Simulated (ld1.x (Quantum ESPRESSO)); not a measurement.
**Run report: Gd, pseudopotential generation**

System: gadolinium (Gd, Z = 64), core [Kr] 4d10, reference valence 4f7 5s2 5p6 5d1 6s1.5 6p0 (an ion of charge +0.5), valence charge 18.
Method: ultrasoft potential, PBE, scalar-relativistic, made with ld1.x (Quantum ESPRESSO) 7.5.

**Input file**
```
 &input
   title='Gd', zed=64., rel=1, dft='PBE', iswitch=3,
   config='[Xe] 4f7 5d1 6s1.5 6p0',
   nld=4, rlderiv=3.05, eminld=-6.0, emaxld=5.0, deld=0.02
 /
 &inputp
   pseudotype=3, tm=.true., lloc=-1, rcloc=0.90,
   nlcc=.false.,
   which_augfun='PSQ', rmatch_augfun_nc=.true.,
   file_pseudopw='Gd.UPF', file_wfcaegen='ae.wfc', file_wfcncgen='nc.wfc', file_beta='beta', file_chi='chi', file_wfcusgen='us.wfc'
 /
8
5S  1  0   2.00   0.00  1.75  2.30  0.0
6S  2  0   1.50   0.00  1.75  2.30  0.0
5P  2  1   6.00   0.00  2.05  2.40  0.0
6P  3  1   0.00   0.00  2.05  2.40  0.0
5D  3  2   1.00   0.00  2.20  2.80  0.0
5D  3  2   0.00   0.35  2.20  2.80  0.0
4F  4  3   7.00   0.00  0.75  0.95  0.0
4F  4  3   0.00   0.15  0.75  0.95  0.0
 &test
   configts(1)='4f7 5s2 5p6 5d1 6s1.5 6p0'
 /
```

Launched with:
```bash
ld1.x < Gd.in > Gd.out
```

**Log**
```
     Program LD1 v.7.5
     --------------------------- All-electron run ----------------------------

     Gd
     scalar relativistic calculation

     atomic number is 64.00
     dft =PBE   lsd =0 sic =0 latt =0  beta=0.20 tr2=1.0E-14
     Exchange-correlation= PBE
                           (   1   4   3   4   0   0   0)
     mesh =1263 r(mesh) = 101.10069 a.u. xmin = -7.00 dx = 0.01250
     1 Ry =  13.60569312 eV, c = 137.03599908

     n l     nl                  e(Ry)          e(Ha)          e(eV)
     1 0     1S 1( 2.00)     -3682.8692     -1841.4346    -50107.9887
     2 0     2S 1( 2.00)      -608.2740      -304.1370     -8275.9895
     2 1     2P 1( 6.00)      -541.2849      -270.6424     -7364.5559
     3 0     3S 1( 2.00)      -135.0225       -67.5113     -1837.0752
     3 1     3P 1( 6.00)      -114.2735       -57.1368     -1554.7707
     4 0     4S 1( 2.00)       -27.3747       -13.6874      -372.4524
     4 1     4P 1( 6.00)       -20.5361       -10.2680      -279.4075
     3 2     3D 1(10.00)       -86.8986       -43.4493     -1182.3154
     5 0     5S 1( 2.00)        -3.8775        -1.9388       -52.7561
     5 1     5P 1( 6.00)        -2.2256        -1.1128       -30.2802
     4 2     4D 1(10.00)       -11.0786        -5.5393      -150.7325
     4 3     4F 1( 7.00)        -0.8607        -0.4303       -11.7100
     5 2     5D 1( 1.00)        -0.3926        -0.1963        -5.3419
     6 0     6S 1( 1.50)        -0.4866        -0.2433        -6.6202
     6 1     6P 1( 0.00)        -0.2532        -0.1266        -3.4444

     final scf error:  3.0E-15 reached in  35 iterations

     Etot =  -22542.050750 Ry,  -11271.025375 Ha, -306700.224873 eV

     Ekin =   24207.789980 Ry,   12103.894990 Ha,  329363.761657 eV
     Encl =  -54975.893567 Ry,  -27487.946783 Ha, -747985.137033 eV
     Eh   =    8722.941209 Ry,    4361.470604 Ha,  118681.661219 eV
     Exc  =    -496.888373 Ry,    -248.444186 Ha,   -6760.510716 eV

     normalization and overlap integrals

     s(1S/1S) =  1.000000  <r> =   0.0219  <r2> =    0.0007  r(max) =   0.0140
     s(2S/2S) =  1.000000  <r> =   0.0933  <r2> =    0.0103  r(max) =   0.0794
     s(2P/2P) =  1.000000  <r> =   0.0824  <r2> =    0.0083  r(max) =   0.0642
     s(3S/3S) =  1.000000  <r> =   0.2444  <r2> =    0.0682  r(max) =   0.2239
     s(3P/3P) =  1.000000  <r> =   0.2430  <r2> =    0.0684  r(max) =   0.2212
     s(4S/4S) =  1.000000  <r> =   0.5528  <r2> =    0.3448  r(max) =   0.5174
     s(4P/4P) =  1.000000  <r> =   0.5851  <r2> =    0.3893  r(max) =   0.5372
     s(3D/3D) =  1.000000  <r> =   0.2212  <r2> =    0.0575  r(max) =   0.1811
     s(5S/5S) =  1.000000  <r> =   1.3325  <r2> =    1.9970  r(max) =   1.1956
     s(5P/5P) =  1.000000  <r> =   1.5600  <r2> =    2.7650  r(max) =   1.3547
     s(4D/4D) =  1.000000  <r> =   0.6359  <r2> =    0.4690  r(max) =   0.5577
     s(4F/4F) =  1.000000  <r> =   0.8654  <r2> =    0.9867  r(max) =   0.5647
     s(5D/5D) =  1.000000  <r> =   2.6852  <r2> =    8.7458  r(max) =   1.9467
     s(6S/6S) =  1.000000  <r> =   3.8132  <r2> =   16.4188  r(max) =   3.2908
     s(6P/6P) =  1.000000  <r> =   5.0527  <r2> =   28.9695  r(max) =   4.2786

     ------------------------ End of All-electron run ------------------------

     --------------------- Generating US pseudopotential ---------------------

      Generating local potential from pseudized AE potential:
      Matching radius rcloc =   0.9000

      Local pseudo, rcloc= 0.897 Estimated cut-off energy=    30.68 Ry
      Wfc-us  5S rcutus= 2.319  Estimated cut-off energy=    10.49 Ry
      Wfc-us  6S rcutus= 2.319  Estimated cut-off energy=    21.33 Ry
      Wfc-us  5P rcutus= 2.378  Estimated cut-off energy=    15.02 Ry
      Wfc-us  6P rcutus= 2.378  Estimated cut-off energy=    27.53 Ry
      Wfc-us  5D rcutus= 2.832  Estimated cut-off energy=    14.28 Ry
      Wfc-us  5D rcutus= 2.832  Estimated cut-off energy=    19.77 Ry
      Wfc-us  4F rcutus= 0.943  Estimated cut-off energy=   176.03 Ry
      Wfc-us  4F rcutus= 0.943  Estimated cut-off energy=   181.39 Ry

     Q pseudized with Bessel functions
     Expected ecutrho=    1020.7437 due to l1=  3   l2=  3

 %%%%%%%%%%%%%%%%%%%%%%%%%%%%%%%%%%%%%%%%%%%%%%%%%%%%%%%%%%%%%%%%%%%%%%%%%%%%%%
     Error in routine chargeps (1):
     negative rho
 %%%%%%%%%%%%%%%%%%%%%%%%%%%%%%%%%%%%%%%%%%%%%%%%%%%%%%%%%%%%%%%%%%%%%%%%%%%%%%

     stopping ...
```

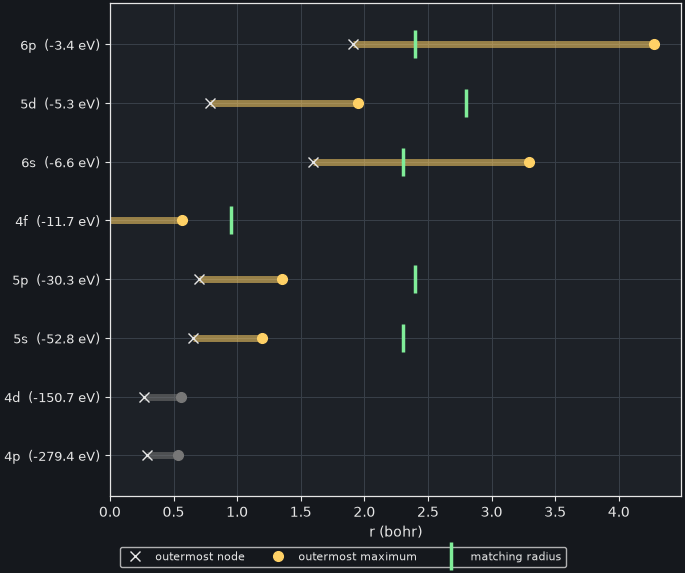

**Figure 1.** Outer shells of the all-electron reference atom: each bar runs from the outermost node (or the nucleus) to the outermost maximum of u(r); the tick is the radius chosen for the pseudo-wave. Shells without a tick have no pseudo-wave of their own. Levels, nodes and maxima are from ld1.x, scalar-relativistic.

- Radii against the shells: 5s: 2.30 bohr, outside the maximum; 5p: 2.40 bohr, outside the maximum; 4f: 0.95 bohr, outside the maximum; 6s: 2.30 bohr, between node and maximum; 5d: 2.80 bohr, outside the maximum; 6p: 2.40 bohr, between node and maximum.

**What the run reported**

| quantity | value |
| --- | --- |
| outcome | ended with an error |
| hardware | 1 CPU thread, shared host |

**Diagnosis**

The generator stopped with the message “chargeps: negative rho”. In words: the spherical valence density built from the smooth waves and the augmentation charge turned negative at some radius.

The calculation behind this lasted 0.17 s of wall time on one thread (processor not recorded).
